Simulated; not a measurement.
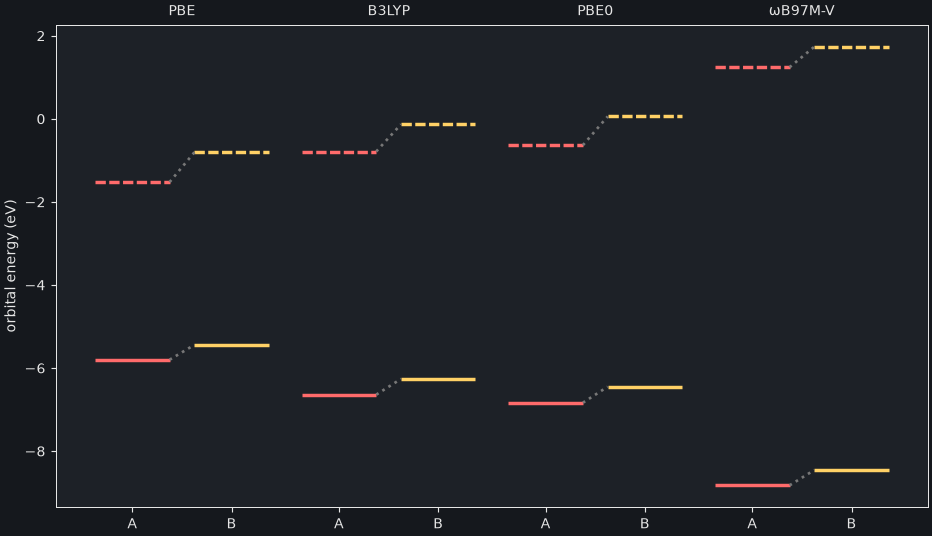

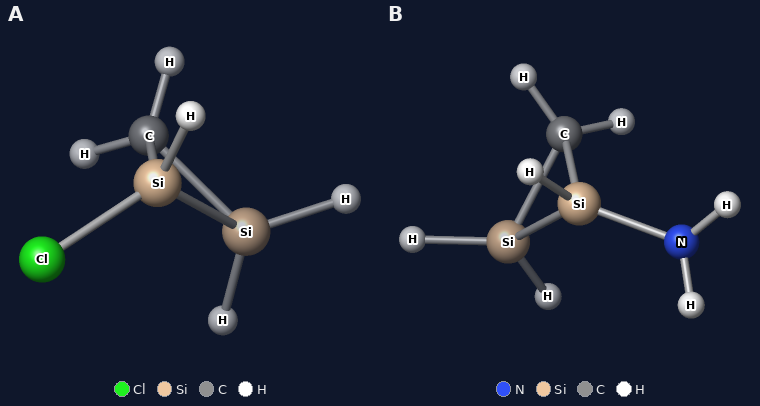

One change: A, CH₅ClSi₂ (SMILES Cl[Si@@H]1C[SiH2]1), becomes B, CH₇NSi₂ (SMILES N[Si@H]1C[SiH2]1). Cl on Si is replaced by NH₂. HOMO (solid) and LUMO (dashed) computed in def2-TZVPP at PBE0-D4/def2-TZVP geometries, both minima by their frequencies, gas phase. Empty levels above zero depend strongly on the basis.

What does the change do to HOMO and LUMO?

PBE: the HOMO rises by 0.36 eV, the LUMO rises by 0.72 eV, and the separation goes from 4.28 to 4.64 eV. B3LYP: the HOMO rises by 0.38 eV, the LUMO rises by 0.66 eV, and the separation goes from 5.85 to 6.13 eV. PBE0: the HOMO rises by 0.39 eV, the LUMO rises by 0.69 eV, and the separation goes from 6.20 to 6.51 eV. ωB97M-V: the HOMO rises by 0.37 eV, the LUMO rises by 0.50 eV, and the separation goes from 10.07 to 10.19 eV.

Do the functionals agree on the effect?

They agree on the direction for both levels; the HOMO shift lies between 0.36 and 0.39 eV and the LUMO shift between 0.50 and 0.72 eV, while the separations themselves differ by up to 5.8 eV between functionals.
